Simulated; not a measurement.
## Electronic structure of FGaH₂P (SMILES [F][Ga][PH2]) (doublet) in real space

Input

```
crystal:
  periodic: [false, false, false]
  atoms:
    - {symbol: F, position_ang: [1.617210, -1.026695, 1.737661]}
    - {symbol: Ga, position_ang: [1.166695, -0.132134, 0.265297]}
    - {symbol: P, position_ang: [-1.295531, -0.084488, -0.065748]}
    - {symbol: H, position_ang: [-1.262272, -1.481275, -0.367211]}
    - {symbol: H, position_ang: [-1.170922, 0.294972, -1.434409]}
basis:
  gaussian:
    orbitals: def2-TZVPD
hamiltonian:
  xc: {name: PBE0}
output:
  forces: true
  orbitals: {seedname: orbitals}
magnetization:
  spin_polarized: true
  initial_magnetization: 1
```

Launched as:

```sh
dft run input.yaml --threads 1 --pin off --max-ram 2610MiB --events-out events.jsonl --progress --plain --runs-dir runs
```

Geometry: B3LYP/6-31G*.

These are results of an electronic-structure code, isolated molecule in a Gaussian basis; Kohn-Sham density functional theory, functional PBE0, not measurements.

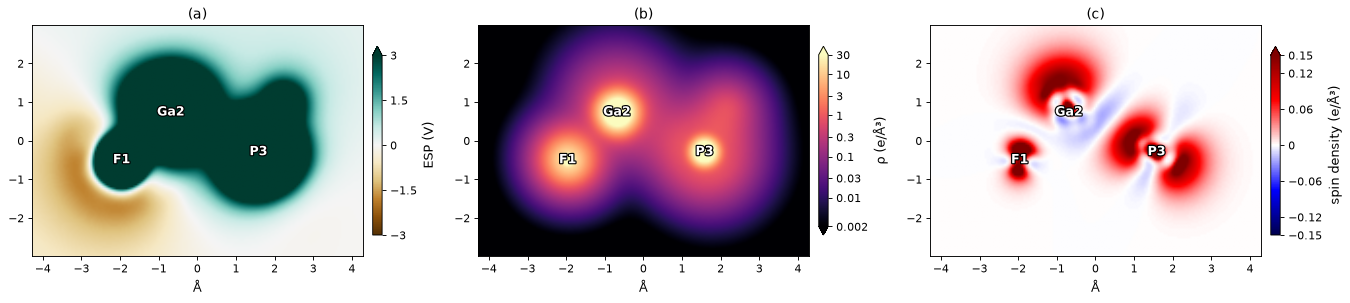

Figure 1. (a) molecular electrostatic potential; (b) total electron density; (c) spin density (α minus β) on the plane of atoms F1, Ga2 and P3.

### Describe what can be read from this map.

The plane passes through F, Ga and P nuclei. Ga–F (1.78 Å): ρ at the midpoint is about 0.84 e/Å³. Ga–P (2.48 Å): ρ is about 0.45 e/Å³ halfway. The unpaired spin (1 electron) lies mostly on Ga2 (about 0.6) and P3 (about 0.4), in electrons by Hirshfeld's partition. In this plane, outside the dense part of the molecule, the potential is most negative (−1.8 V) near F1.

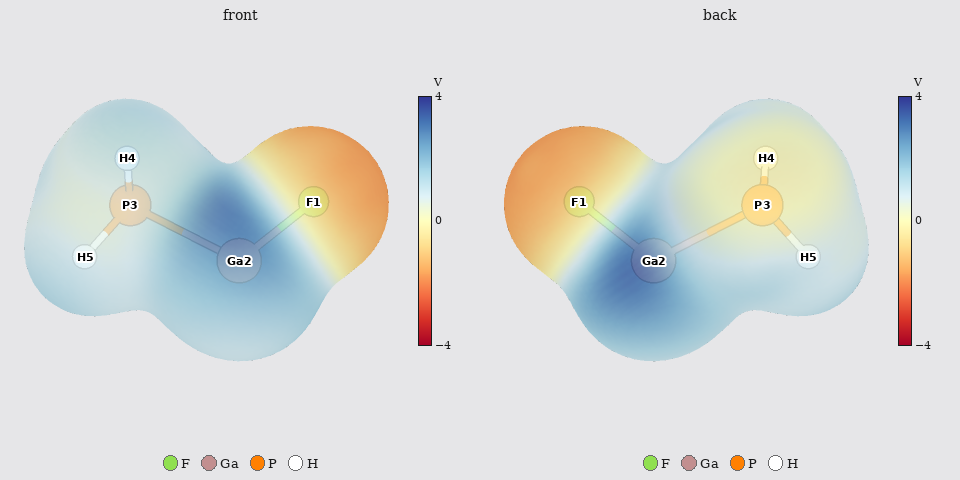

Figure 2. The electrostatic potential painted on the density surface at 0.004 e/bohr³, seen from the front and from behind; the colour scale runs from red (negative) to blue (positive).

### Where is the surface potential most negative and most positive?

The most negative region (about −1.7 V, or −39 kcal/mol for a unit charge) lies over F1, the most positive (about +3.3 V, or +76 kcal/mol for a unit charge) over Ga2.

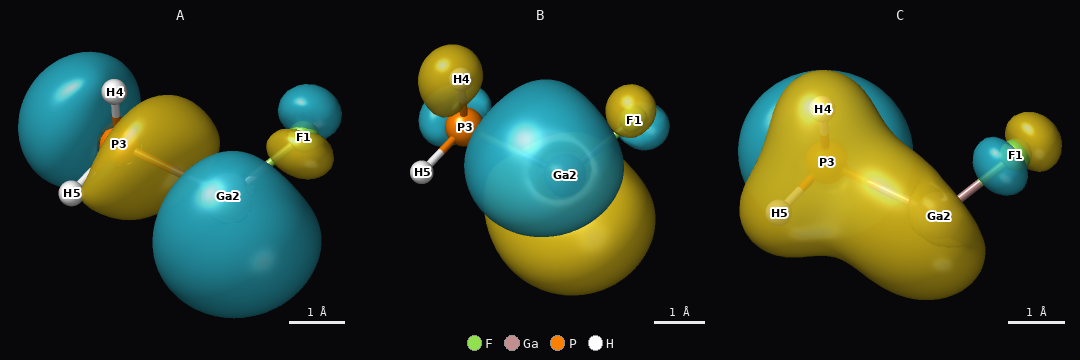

Figure 3. Three frontier orbitals at ±0.08 Å⁻³ᐟ² (yellow and cyan are the two phases), in no order.

### Which picture is the HOMO−1, the HOMO and the LUMO? All are α orbitals.

C is the HOMO−1 (α) (−8.76 eV). By Hirshfeld shares it lies mainly on P3 (about 65 %), Ga2 (about 20 %) and H4 (about 5 %). A is the HOMO (α) (−6.27 eV). Its weight (Hirshfeld) is mainly on Ga2 (about 55 %), P3 (about 35 %) and F1 (about 5 %). B is the LUMO (α) (−1.72 eV). By Hirshfeld shares it lies mainly on Ga2 (about 80 %) and P3 (about 10 %).

### What is the gap between the highest occupied and lowest empty α orbitals?

4.55 eV between the orbital energies.

Cost: the run behind this (5 atoms in its input) took 12 s on one thread of Arm Neoverse V1. The host was shared, so the time is rough. The program was a development build.
